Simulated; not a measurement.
# Band gap of SbAs (honeycomb monolayer) from density functionals to GW

Wanted: a ladder of band gaps for SbAs (honeycomb monolayer), from density functionals to G0W0.

Main program and level: unnamed code; density functionals, hybrids and G0W0, plane waves, PAW.

## 1. The starting structure

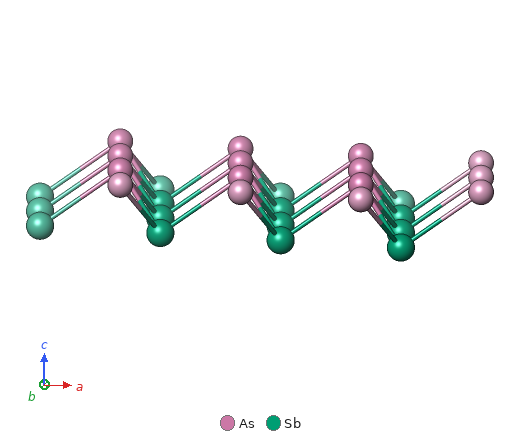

The cell as given, nearly edge on (arsenic pink, antimony teal). 3×3×1 cells are drawn. Some periodic images of atoms are drawn too.

The cell holds 2 atoms: 1 As and 1 Sb. Cell: a = 3.773 Å, b = 3.773 Å, c = 26.200 Å, α = 90.0°, β = 90.0°, γ = 120.0°. Vacuum lies along c.

The structure was relaxed with PBEsol-D3(BJ). The runs that relaxed it are not among those shown. Spin-orbit coupling is left out unless a step names it. The Coulomb interaction is cut off across the vacuum.

The logs state that the PAW files were generated under PBE.

## 2. PBEsol on the 6×6×1 mesh

Levels along a band path and on the mesh show where this functional puts the band edges.

This step: DFT, PBEsol, plane waves, PAW; PAW set soft_1.

File input.yaml:

```yaml
crystal:
  lattice:
    - [3.7728062046, 0.0, 0.0]
    - [-1.8864031023, 3.2673460168, 0.0]
    - [0.0, 0.0, 26.2]
  atoms:
    - { symbol: As, position: [0.3333333333, 0.6666666667, 0.5288420073] }
    - { symbol: Sb, position: [0.6666666667, 0.3333333333, 0.4711579927] }
  periodic: [true, true, false]
kpoints:
  mp_grid: { grid: [6, 6, 1] }
  band_path:
    path:
      - [0, 0, 0]
      - [0.5, 0, 0]
      - [0.3333333333333, 0.3333333333333, 0]
      - [0, 0, 0]
    npoints: 10
hamiltonian:
  xc: pbesol
  pseudopotentials: { kind: paw, paw: { folder: soft_1 }, xc_functional: pbe }
scf:
  occupations: { method: fermi_dirac, width: 0.02 }
  n_extra_bands: 4
output:
  eigenvalues: true
  write_density: true
  write_potential: true
  elf: true
  volumetric_format: npy
```

Launch:

```sh
$ dft run input.yaml --threads 8 --pin off --max-ram 17510MiB --backend cpu --events-out ev --progress --plain --runs-dir out
```

Numbers of over 12 decimals in the logs are rounded to 6 here.

What it wrote:

```text
scf.n_extra_bands = 4 over 15 filled bands (N_el = 30.0): the run solves 19 bands
Engine: dft, aarch64-unknown-linux-gnu
Pseudopotentials: kind: paw
Pseudopotential: As, paw, valence charge 15, recommended cutoff 420 eV (normal), soft_1/As.paw
Pseudopotential: Sb, paw, valence charge 15, recommended cutoff 420 eV (normal), soft_1/Sb.paw
Functional definition: PBEsol
  exchange = pbesol_x
  correlation = pbesol_c
Crystal: 2 atoms, lattice volume = 322.969 Å³
Basis set: ecut = 420 eV, 6315 PW (Γ)
Bands: 19, of which v1, the nominal top of the filled ones, is band 15 counted from 1 (14 counted from 0)
Symmetry: 6 space group operations
Space group: P3m1 (ITA 156), of the structure as read, at distance tolerance 6.9e-5 Å
k-points: 7 of 36 (time reversal used)
Non-local potential: As, projectors of the file, l = 0: 2, l = 1: 2, l = 2: 3, l = 3: 1
Non-local potential: Sb, projectors of the file, l = 0: 2, l = 1: 2, l = 2: 2, l = 3: 1
PAW form: soft (Blöchl's): semilocal exchange-correlation on the pseudo side does not see the compensation charge
PAW frozen core: As, regenerated for the run's functional, and the local potential with it (the file was generated under x = pbe(κ = 0.804, μ = 0.219515), c = pbe(β = 0.066725))
PAW frozen core: Sb, regenerated for the run's functional, and the local potential with it (the file was generated under x = pbe(κ = 0.804, μ = 0.219515), c = pbe(β = 0.066725))
PAW one-centre angular grid: As, 590 points (default); XC on 64 Gauss nodes
PAW one-centre angular grid: Sb, 590 points (default); XC on 64 Gauss nodes
Initial density: superposition of atomic densities (neutral atoms: chi_scale 0, normalization atom)
Initial wavefunctions: pseudopotential atomic-orbital guess
Functional: x = pbesol(κ = 0.804, μ = 0.123457), c = pbesol(β = 0.046)
iter 1 solved again at ethr=2.38e-3 eV; its pass at ethr=3.10e-3 eV (dr2=7.15e-1 eV) is discarded
SCF iter   1: F=—  HF=-11221.007795 eV  |F-HF|=—  |Δ(HF+E_count)|=         —  Δρ=1.07e-2  dr2=7.32e-1  ethr=2.38e-3  ⟨swp⟩=1.0  Hψ=1204  notcnv=0
preconditioner: auto → none  [insulator: Δε(μ)=1.550 eV  Ē_g=8.997 eV  σ=0.020 eV  W_gap=1.00  n_scr=14 (ndim 8)  ℏωp=6.5 eV  f_vac=0.772  D(μ)=0.00/eV (n_scr^D=0)  ε∞_Penn≈1.5]
SCF iter   2: F=—  HF=-11221.360717 eV  |F-HF|=—  |Δ(HF+E_count)|=   3.53e-1  Δρ=1.10e-2  dr2=4.37e0  ethr=2.38e-3  ⟨swp⟩=4.9  Hψ=434  notcnv=0  recentre
SCF iter   3: F=—  HF=-11220.934552 eV  |F-HF|=—  |Δ(HF+E_count)|=   4.26e-1  Δρ=7.28e-3  dr2=3.83e-1  ethr=2.38e-3  ⟨swp⟩=4.7  Hψ=415  notcnv=0
SCF iter   4: F=—  HF=-11220.884490 eV  |F-HF|=—  |Δ(HF+E_count)|=   5.01e-2  Δρ=3.98e-3  dr2=4.09e-2  ethr=1.28e-3  ⟨swp⟩=2.9  Hψ=292  notcnv=0
SCF iter   5: F=—  HF=-11220.877439 eV  |F-HF|=—  |Δ(HF+E_count)|=   7.05e-3  Δρ=5.29e-4  dr2=3.08e-3  ethr=1.36e-4  ⟨swp⟩=4.0  Hψ=251  notcnv=0
SCF iter   6: F=—  HF=-11220.877008 eV  |F-HF|=—  |Δ(HF+E_count)|=   4.31e-4  Δρ=2.67e-4  dr2=8.02e-5  ethr=1.03e-5  ⟨swp⟩=3.0  Hψ=223  notcnv=0
SCF iter   7: F=—  HF=-11220.877029 eV  |F-HF|=—  |Δ(HF+E_count)|=   2.08e-5  Δρ=8.39e-5  dr2=1.61e-5  ethr=2.67e-7  ⟨swp⟩=3.6  Hψ=296  notcnv=0
SCF iter   8: F=—  HF=-11220.877028 eV  |F-HF|=—  |Δ(HF+E_count)|=   3.03e-7  Δρ=8.44e-6  dr2=2.53e-7  ethr=5.37e-8  ⟨swp⟩=2.9  Hψ=178  notcnv=0
SCF iter   9: F=-11220.877028 eV  HF=-11220.877028 eV  |F-HF|=1.51e-10  |Δ(HF+E_count)|=   2.38e-8  Δρ=2.83e-6  dr2=1.83e-8  ethr=3.33e-10  ⟨swp⟩=7.1  Hψ=532  notcnv=0
SCF 1 converged in 9 iterations: F = -11220.877028 eV  dr2 = 1.83e-8
[...]
NSCF: frozen V_eff on 31 k-points
WARN: The output density's exchange-correlation potential varies sharply where the density is thin. Do not read a vacuum level from v_tot or v_xc, or from such a field of the output density. On a cell that repeats whose density bears no net charge and no dipole along the vacuum's axis use v_es (v_loc + v_h of the components); under efield.dipole_correction with no amplitude use v_es + v_field, which holds any externa [...]
SCF converged after 9 iterations
Free energy (F): -11220.877028 eV
Harris-Foulkes:  -11220.877028 eV  (|F-HF|=1.51e-10)
Internal energy: -11220.877028 eV  (E = F + TS)
E sigma→0 (E₀):  -11220.877028 eV
Fermi energy:    -4.377919 eV
--- Per-component energies (eV) ---
  E_band       = -836.783338
  E_kinetic    = 259.916400
  E_local      = -40075.527268  (includes V_loc(G=0)·N_el)
  E_nonlocal   = -0.242971
  E_hartree    = 19806.475166
  E_xc         = -167.331356
  E_vxc        = -163.262102  (∫ρ·V_xc dr)
  E_paw        = -6438.876386  (= ΣΔE_a)
  E_vpaw       = -470.618311  (= ΣTr[D̂ρ^β])
  E_aug_tail   = 0.000128  (compensation charges beyond the density's cutoff)
  E_ewald      = 15393.410973
  E_core_change = 1.298285  (= ΣΔE_core)
  E_smearing   = -0.000000  (= −TS)
  E_closure    = -0.000000  (closes the sum)
  Σ components = -11220.877028   (vs F -11220.877028, Δ=0.00e0)
--- Band table (eV; the first three rows and the last of 7) ---
  k-point 0: bands = [... 11 lower, -11.9793, -5.8651, -5.0194, -5.0194, -3.1340, -1.6431, -1.6431, -0.5611]
  k-point 1: bands = [... 11 lower, -11.9245, -7.1296, -5.7082, -5.6467, -2.9450, -1.2705 (-1.2705°), -1.1164, -0.1030]
  k-point 2: bands = [... 11 lower, -12.4317, -8.6232, -6.4888, -5.9566, -3.7144, -1.6315, -0.8599, 0.7355]
  k-point 6: bands = [... 11 lower, -13.6806, -9.2544, -7.2872, -6.8944, -3.5632, -1.3737, -0.6066, 2.2750]
  ° read free of the cell's end (the report's vacuum.weakly_bound_levels)
```

Run time: 2.1 s. Hardware: 8 threads of Arm Neoverse V1, shared host; peak memory 0.63 GiB.

Numbers from this step:

| Item | Value |
| --- | --- |
| filled bands | 15 |
| gap | 1.305 eV |
| valence top at | Γ |
| conduction bottom at | k = (0.000, 0.333, 0.000) |
| least direct gap | 1.885 eV |
| cell height | 26.2 Å |
| thickness between outer atoms | 1.511 Å |
| ionisation potential (top face) | 5.179 eV |
| electron affinity (top face) | 3.874 eV |

Over mesh and path the gap is 1.305 eV, from k = Γ to k = (0.000, 0.333, 0.000). The least direct gap found is 1.885 eV, at k = Γ. The program's warnings for this run: xc potential rough in thin density.

## 3. PBEsol+SOC on the 6×6×1 mesh

This run has two-component orbitals with spin-orbit coupling.

This step: DFT, PBEsol with spin-orbit coupling, plane waves, PAW; PAW set soft_1.

File input.yaml:

```yaml
crystal:
  lattice:
    - [3.7728062046, 0.0, 0.0]
    - [-1.8864031023, 3.2673460168, 0.0]
    - [0.0, 0.0, 26.2]
  atoms:
    - { symbol: As, position: [0.3333333333, 0.6666666667, 0.5288420073] }
    - { symbol: Sb, position: [0.6666666667, 0.3333333333, 0.4711579927] }
  periodic: [true, true, false]
kpoints:
  mp_grid: { grid: [6, 6, 1] }
  band_path:
    path:
      - [0.0, 0.0, 0.0]
      - [0.5, 0.0, 0.0]
      - [0.3333333333, 0.3333333333, 0.0]
      - [0.0, 0.3333333333, 0.0]
    npoints: 1
hamiltonian:
  xc: pbesol
  pseudopotentials: { kind: paw_fr, paw: { folder: soft_1 }, xc_functional: pbe }
scf:
  occupations: { method: fixed }
  n_extra_bands: 8
magnetization:
  noncollinear: true
  spin_orbit: true
output:
  eigenvalues: true
```

What it wrote:

```text
[...]
non-collinear run that drives no moment, with spin-orbit: no starting moment large enough to seed its density (crystal.atoms[].spin), no starting occupations that ask for one, no magnetisation constraint and no magnetic field, so the semilocal B_xc is pinned to zero
Crystal: 2 atoms, lattice volume = 322.969 Å³
Basis set: ecut = 420 eV, 6315 PW (Γ)
Bands: 38, of which v1, the nominal top of the filled ones, is band 30 counted from 1 (29 counted from 0)
Symmetry: 6 space group operations + 6 with time reversal
[...]
k-points: 7 of 36 (time reversal used)
Projection manifold: j_resolved (fully-relativistic pseudo-atomic orbitals)
[...]
SCF iter   8: F=-11223.349955 eV  HF=-11223.349955 eV  |F-HF|=1.29e-10  |Δ(HF+E_count)|=   3.69e-7  Δρ=5.60e-6  dr2=6.54e-8  dr2_m=0.00e0 (ungated)  ethr=3.33e-10  |M|=0.00e0 ∫|m|=0.00e0 μB  |m|>n=0.0e0 m-floor=0.0e0 τ_xc=0.0e0  ⟨swp⟩=24.0  Hψ=2219  notcnv=0
SCF 1 converged in 8 iterations: F = -11223.349955 eV  dr2 = 6.54e-8
[...]
NSCF: frozen V_eff on 4 k-points
SCF converged after 8 iterations
Magnetization: |M| = 0.0000 μB,  M = (+0.0000, +0.0000, +0.0000) μB
Absolute magnetization: 0.0000 μB (∫|m|)
  site 0: m = (+0.0000, +0.0000, +0.0000) μB, |m| = 0.0000 μB  (R = 1.09 Å)
  site 1: m = (+0.0000, +0.0000, +0.0000) μB, |m| = 0.0000 μB  (R = 1.09 Å)
Free energy (F): -11223.349955 eV
[...]
Internal energy: -11223.349955 eV  (E = F + TS)
E sigma→0 (E₀):  -11223.349955 eV
Fermi energy:    -4.842931 eV
[...]
--- Band table (eV; the first three rows and the last of 7) ---
  k-point 0: bands = [... 26 lower, -5.1425, -5.1425, -4.8429, -4.8429, -3.1606, -3.1606, -1.8592 (-1.8592°), -1.8592 (-1.8592°), ... 4 higher]
  k-point 1: bands = [... 26 lower, -5.8567, -5.7919, -5.5296, -5.5287, -2.9764, -2.9500, -1.3842 (-1.3842°), -1.2373 (-1.2373°), ... 4 higher]
  k-point 2: bands = [... 26 lower, -6.5537, -6.5170, -5.9529, -5.8891, -3.7452, -3.6814, -1.6744, -1.6018, ... 4 higher]
  k-point 6: bands = [... 26 lower, -7.3945, -7.2069, -6.9189, -6.8553, -3.6001, -3.5235, -1.4526, -1.2937, ... 4 higher]
  ° read free of the cell's end (the report's vacuum.weakly_bound_levels)
```

Run time: 5.8 s. Hardware: 8 threads; peak memory 1.5 GiB.

This step gave:

| Item | Value |
| --- | --- |
| gap | 1.098 eV |
| valence top at | Γ |
| conduction bottom at | k = (0.000, 0.333, 0.000) |
| least direct gap | 1.682 eV |
| cell height | 26.2 Å |
| thickness between outer atoms | 1.511 Å |
| ionisation potential (top face) | 5.000 eV |
| electron affinity (top face) | 3.902 eV |

Over mesh and listed points the gap is 1.098 eV, from k = Γ to k = (0.000, 0.333, 0.000). The least direct gap found is 1.682 eV, at k = Γ. PBEsol+SOC against PBEsol: 1.098 − 1.305 = −0.207 eV, with the same mesh, set of files (read in its fully relativistic form for the spin-orbit run) and cutoff, and both edges at the same k points. The spin-orbit run sees mesh and listed points alone, so its gap is an upper bound: the coupling can move an edge off these points, the more so as this crystal has no centre of inversion, and the change over the zone, its sign included where it is small, is not known.

## 4. HSE06 on the 6×6×1 mesh

HSE06 mixes in a quarter of exact exchange at short range.

This step: DFT, HSE06, plane waves, PAW; PAW set soft_1.

input.yaml, the sections that differ from step 3:

```yaml
hamiltonian:
  xc: hse06
  pseudopotentials: { kind: paw, paw: { folder: soft_1 } }
scf:
  occupations: { method: fixed }
  n_extra_bands: 4
output:
  eigenvalues: true
  write_density: true
  write_potential: true
  elf: true
  volumetric_format: npy
# crystal, kpoints: as in step 3
# magnetization: removed
```

What it wrote:

```text
[...]
davidson cushion auto → on  (no smearing: the cushion is to keep the highest requested band from converging to the state above it; pin scf.eigensolver.cushion to override)
Crystal: 2 atoms, lattice volume = 322.969 Å³
Basis set: ecut = 420 eV, 6315 PW (Γ)
Bands: 19, of which v1, the nominal top of the filled ones, is band 15 counted from 1 (14 counted from 0)
[... 1 set-up line left out ...]
[...]
k-points: 7 of 36 (time reversal used)
[...]
--- Band table (eV; the first three rows and the last of 7) ---
  k-point 0: bands = [... 11 lower, -12.9452, -6.2870, -5.3763, -5.3763, -2.7096, -1.2551, -1.2551, -0.5269]
  k-point 1: bands = [... 11 lower, -12.8650, -7.6266, -6.1222, -6.0546, -2.6222, -0.8944, -0.6720, 0.0072]
  k-point 2: bands = [... 11 lower, -13.4055, -9.3110, -6.9844, -6.3786, -3.4747, -1.2559, -0.3890, 0.8339]
  k-point 6: bands = [... 11 lower, -14.7952, -9.9850, -7.8505, -7.4138, -3.3298, -0.9665, -0.1499, 2.5626]
  the weakly bound empty levels are not read free of the cell's end (exact_exchange)
[key lines of the parts left out:]
Free energy (F): -11345.971500 eV
Fermi energy:    -5.376335 eV
```

Elapsed: 38 s, on 8 threads; peak memory 4.1 GiB.

This step gave:

```yaml
gap: 1.902 eV
valence_top_at: Γ
conduction_bottom_at: k = (0.000, 0.333, 0.000)
least_direct_gap: 2.667 eV
ionisation_potential_top_face: 5.551 eV
electron_affinity_top_face: 3.649 eV
exact_exchange_fraction: 0.25
```

Over mesh and listed points the gap is 1.902 eV, from k = Γ to k = (0.000, 0.333, 0.000). The least direct gap found is 2.667 eV, at k = Γ. HSE06 against PBEsol: 1.902 − 1.305 = +0.597 eV, with the same mesh, files and cutoff, and both edges at the same k points. The program's warnings for this run: xc potential rough in thin density.

## 5. G0W0@PBEsol, 6×6×1 mesh, 476 empty bands, screening to 75 eV, PAW set soft_1 files

G0W0 replaces the xc potential by a self-energy built once from the orbitals of the start. Levels are corrected in the window of bands that the input names, at points of the mesh.

This step: G0W0 on PBEsol, plane waves, PAW; PAW set soft_1.

File input.yaml:

```yaml
crystal:
  lattice:
    - [3.7728062046, 0.0, 0.0]
    - [-1.8864031023, 3.2673460168, 0.0]
    - [0.0, 0.0, 26.2]
  atoms:
    - { symbol: As, position: [0.3333333333, 0.6666666667, 0.5288420073] }
    - { symbol: Sb, position: [0.6666666667, 0.3333333333, 0.4711579927] }
  periodic: [true, true, false]
kpoints:
  mp_grid: { grid: [6, 6, 1] }
hamiltonian:
  xc: pbesol
  pseudopotentials: { kind: paw, paw: { folder: soft_1 }, xc_functional: pbe }
scf:
  occupations: { method: fixed }
  convergence: { dr2_threshold: 1.0e-10 }
gw:
  n_empty_bands: 476
  ecut_chi: 75.0
  qp_bands: [v2, c2]
  qp_kpoints: band_edges
  screening: { model: contour_deformation }
```

What it wrote:

```text
[...]
Crystal: 2 atoms, lattice volume = 322.969 Å³
Basis set: ecut = 420 eV, 6315 PW (Γ)
Bands: 19, of which v1, the nominal top of the filled ones, is band 15 counted from 1 (14 counted from 0)
[... 1 set-up line left out ...]
[...]
k-points: 7 of 36 (time reversal used)
[...]
1    17     -1.2706    -7.8800    -3.6487   -12.0166  0.7197    -0.7813    -0.7827  root
[...]
6    14     -7.2873   -15.2134     1.8283   -12.9189  0.6678    -7.7644    -7.7535  root
     6    15     -6.8945   -14.9781     1.5679   -12.8769  0.6938    -7.4431    -7.4278  root
     6    16     -3.5632    -7.4038    -3.0984   -10.9033  0.7332    -3.1570    -3.1621  root
     6    17     -1.3737    -7.3216    -3.8810   -11.6177  0.6866    -0.9500    -0.9586  root
[key lines of the parts left out:]
SCF converged after 11 iterations
Free energy (F): -11220.877028 eV
Fermi energy:    -5.019509 eV
```

It took 2.7 min on 8 threads; peak memory 7.4 GiB.

This step gave:

| Item | Value |
| --- | --- |
| bands summed | 491 |
| plane waves in the screening matrix | 499 |
| G0W0 gap over the corrected points | 2.106 eV |
| k of the valence top | 0, 0, 0 |
| k of the conduction bottom | 0, 0.3333, 0 |
| starting gap on the mesh | 1.305 eV |
| Z at the valence top | 0.7269 |
| Z at the conduction bottom | 0.7390 |
| least direct G0W0 gap over the corrected points | 2.885 eV |

Over all 7 irreducible mesh points the G0W0 gap is 2.106 eV, from k = Γ to k = (0.000, 0.333, 0.000). The PBEsol gap of this run on the mesh is 1.305 eV. The two states that bound the G0W0 gap lie that far apart at the start, so the correction of the gap is 2.106 − 1.305 = +0.801 eV.

## 6. All levels together

Each gap is the least one over the points named; times are wall times on shared hosts, not benchmarks. A G0W0 time includes the run's own self-consistent start. Runs with listed points see these and the mesh alone, so an edge that moves elsewhere is missed. Rows marked * are further runs, not shown as steps, whose inputs differ from the G0W0 step on the same start in the columns given; solver thresholds can differ too.

```
       level   mesh       files, cutoff  bands summed, screening                         points  gap (eV)  valence top      conduction bottom  least direct gap (eV)     time
      PBEsol  6×6×1  soft_1 PAW, 420 eV                        -                  mesh and path     1.305            Γ  (0.000, 0.333, 0.000)                  1.885    2.1 s
  PBEsol+SOC  6×6×1  soft_1 PAW, 420 eV                        -         mesh and listed points     1.098            Γ  (0.000, 0.333, 0.000)                  1.682    5.8 s
       HSE06  6×6×1  soft_1 PAW, 420 eV                        -         mesh and listed points     1.902            Γ  (0.000, 0.333, 0.000)                  2.667     38 s
G0W0@PBEsol*  6×6×1  soft_1 PAW, 420 eV               207, 41 eV  all 7 irreducible mesh points     1.933            Γ  (0.000, 0.333, 0.000)                  2.766     27 s
 G0W0@PBEsol  6×6×1  soft_1 PAW, 420 eV               491, 75 eV  all 7 irreducible mesh points     2.106            Γ  (0.000, 0.333, 0.000)                  2.885  2.7 min
```

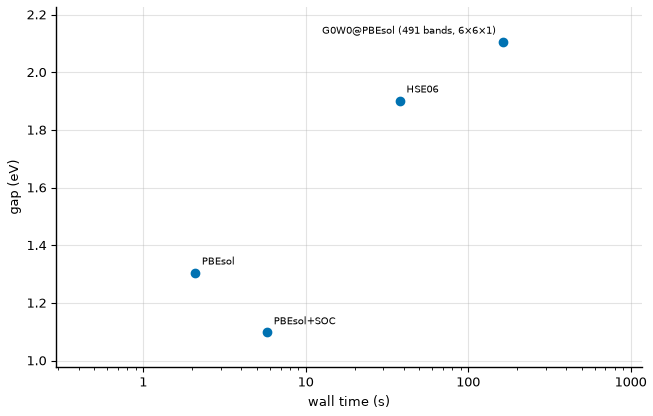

Gap against wall time for the runs shown as steps.

## 7. Outcome

- PBEsol, over mesh and path: 1.305 eV
- PBEsol+SOC, over mesh and listed points: 1.098 eV
- HSE06, over mesh and listed points: 1.902 eV
- G0W0@PBEsol (491 bands, 6×6×1), over all 7 irreducible mesh points: 2.106 eV
- known limits: finite bands, screening cutoff and k mesh; no spin-orbit coupling in G0W0

What this shows: The rows run from 1.098 eV (PBEsol+SOC) to 2.106 eV (G0W0@PBEsol (491 bands, 6×6×1)). They differ in bands and screening cutoff of G0W0 and the points over which the gap was sought as well as in level, so only pairs that share these are like for like. PBEsol+SOC against PBEsol: 1.098 − 1.305 = −0.207 eV, with the same mesh, set of files (read in its fully relativistic form for the spin-orbit run) and cutoff, and both edges at the same k points. The spin-orbit run sees mesh and listed points alone, so its gap is an upper bound: the coupling can move an edge off these points, the more so as this crystal has no centre of inversion, and the change over the zone, its sign included where it is small, is not known. HSE06 against PBEsol: 1.902 − 1.305 = +0.597 eV, with the same mesh, files and cutoff, and both edges at the same k points. G0W0@PBEsol (491 bands, 6×6×1) moves the gap of its own start on the mesh by 2.106 − 1.305 = +0.801 eV, between the same two levels. Both edges that PBEsol shows over mesh and path lie at k points where levels were corrected. Levels at other points were not corrected, so a lower G0W0 gap elsewhere in the zone is not ruled out. What spin-orbit coupling does to the G0W0 levels was not computed, so no sum with the G0W0 gap is formed. For G0W0@PBEsol: from 207 bands and 41 eV to 491 bands and 75 eV the gap moves by 2.106 − 1.933 = +0.173 eV; bands and screening cutoff rise together, so their parts are not told apart. Two runs can't test a law of convergence, so the limit is not known. The G0W0 runs are scalar-relativistic. No pair of G0W0 runs that differ in the mesh alone is shown (6×6×1 is a supercell whose nearest images lie 23 Å apart), so the error from the mesh is not known here. G0W0 is shown with one set of atomic data (soft_1 PAW), so the error from the files is not known here.

[Paths, hosts, dates, memory and timing lines, banners, echoed tables and standing remarks are left out of the program output.]

[Logs are printed without paths, hosts, clocks, repeated set-up lines and the standing remarks that a program may print on its own settings, such as how far it seeks lower states.]

[Runs of the session that timed out or met a known fault of the program may be left out.]

[Cells called generated may have been cut or substituted from an entry of the Crystallography Open Database or the Materials Project.]

[Hosts, paths, dates, database ids (printed as entryN), source tags and the programs' standing remarks are cut or masked in the printed files.]
